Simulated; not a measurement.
Input

```
crystal:
  lattice:
    - [3.9009298307, 0.0, 0.0]
    - [-1.9504649153, 3.3783043318, 0.0]
    - [0.0, 0.0, 18.4848148532]
  atoms:
    - { symbol: Ga, position: [0.3333333333, 0.6666666667, 0.2733709313] }
    - { symbol: P, position: [0.6666666667, 0.3333333333, 0.2434430659] }
    - { symbol: Si, position: [0.6666666667, 0.8333333333, 0.4597758053] }
    - { symbol: Ge, position: [0.3333333333, 1.1666666667, 0.422893044] }
basis:
  ecutwfc: 420
kpoints:
  mp_grid: { grid: [9, 9, 1] }
hamiltonian:
  xc: pbe
  pseudopotentials: { kind: paw, paw: { folder: soft_1 } }
  dispersion: d3bj
scf:
  occupations: { method: gaussian, width: 0.1 }
output:
  forces: true
  eigenvalues: true
  write_density: true
  write_potential: true
  elf: true
  volumetric_format: npy
relax:
  adjacent_minimum: "off"
  f_tol: 0.003
  max_steps: 20
  constraints: [{ site: 1 }, { sites: [0, 2, 3], fix: xy }]
efield:
  axis: 3
  dipole_correction: true
  ramp_width: 0.04
```

Command:

```sh
dft run input.yaml --threads 1 --pin off --max-ram 3072MiB --backend cpu --events-out ev --progress --plain --runs-dir out
```

The fields are those of the run's last geometry, not of the input's.

A point of a scan over the structure, not its minimum; PAW files of the earlier set (soft_1).

All numbers below come from DFT PBE+D3(BJ), scalar-relativistic, plane waves, PAW.

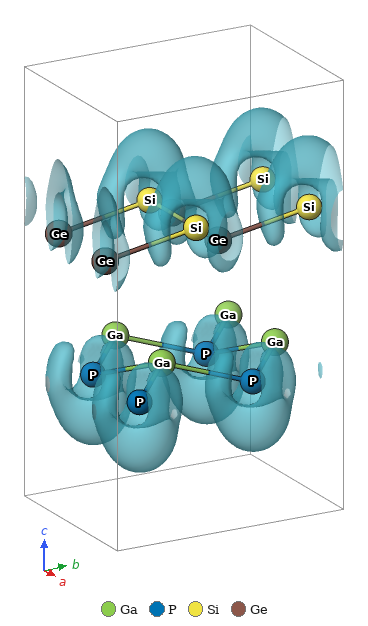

GaSiGeP (slab). Isosurface of the electron localisation function at 0.8 (cyan), seen slightly off an axis. Core shells and regions of very low density are left out. Sticks mark near contacts.

Describe the localisation domains.

The ELF exceeds this value in one region on Si in which the atom's valence shell and bonds are merged and one region wrapped around P (its valence shell), counted in one cell of 4 atoms. Counts are for one cell; the picture repeats the cell along the surface.

Values along the shortest contacts:
Ga–P (2.32 Å): the ELF peaks at about 0.90 in the valence shell of P, 0.9 Å from its nucleus, and is about 0.75 at the midpoint. Si–Ge (2.36 Å): the ELF peaks at about 0.90 between the atoms: localised, covalent bonding.

Does the calculation make it a metal, or give it a gap?

It is gapped, with a Kohn–Sham gap of 0.38 eV on the k-point mesh, an upper bound to the gap of this method.

Timing: a run of the PBE+D3(BJ) relaxation behind this (4 atoms in its input) needed 80 s of wall time on one thread of Arm Neoverse V2, with a peak memory of 0.49 GiB. The host was shared, and the program was a development build.
